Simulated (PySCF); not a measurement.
```tsv
atom	x (Å)	y (Å)	z (Å)
Cl	5.6505	0.6728	-0.0999
Al	3.7273	0.0785	-0.1026
S	2.8393	-1.6636	-1.1306
C	1.2447	-1.4707	-0.2294
C	0.7813	-0.0274	-0.0644
C	-0.5617	0.0162	0.6449
C	-1.7690	-0.5146	-0.1525
C	-2.5495	0.7574	0.2095
C	-1.2530	1.3884	0.7384
S	1.9953	0.9930	0.9100
H	1.3437	-1.9532	0.7436
H	0.5080	-2.0173	-0.8193
H	0.6930	0.4465	-1.0464
H	-0.4663	-0.4580	1.6232
H	-2.1920	-1.4543	0.1949
H	-1.5627	-0.5912	-1.2184
H	-3.0247	1.2742	-0.6207
H	-3.2886	0.5915	0.9895
H	-1.2988	1.8251	1.7324
H	-0.8221	2.1175	0.0559
```

Geometry: GFN2-xTB.

Level of theory: PBE0/pcSseg-1, SCF density, gas phase, non-relativistic (PySCF 2.14.0).

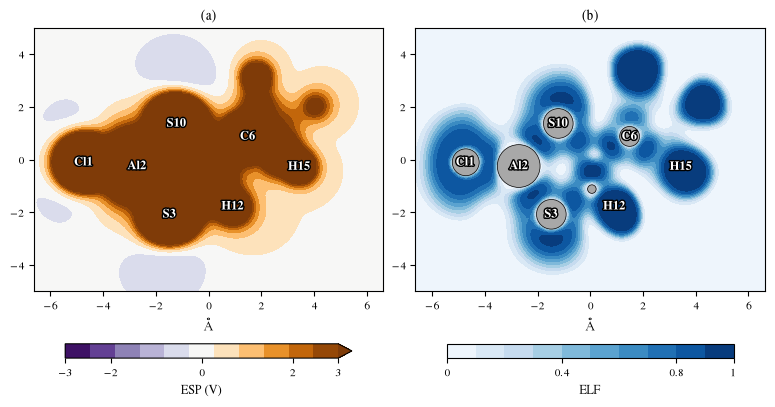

C6H10AlClS2. (a) electrostatic potential; (b) ELF on the plane of atoms Cl1, Al2 and S3. Grey discs cover the atomic cores in the ELF map.

**Read the bonding off the picture.**

Atoms in the plane: Cl, Al, S, C and H. Al–Cl (2.01 Å): the ELF peaks at about 0.85 in the valence shell of Cl, 0.9 Å from its nucleus, and is about 0.80 at the midpoint. Al–S (2.20 Å): the ELF peaks at about 0.90 in the valence shell of S, 1.0 Å from its nucleus, and is about 0.90 at the midpoint. The ELF also peaks beside S3, Cl1 and S10, away from the bonds: lone-pair regions. Outside the dense part of the molecule the potential is most negative (−0.7 V) near S3.

Cost: the PBE0/pcSseg-1 NMR shielding run behind this (20 atoms in its input) needed 89 s (wall time) on one thread of Arm Neoverse V1, with a peak memory of 1.2 GiB. The host was shared with other jobs.
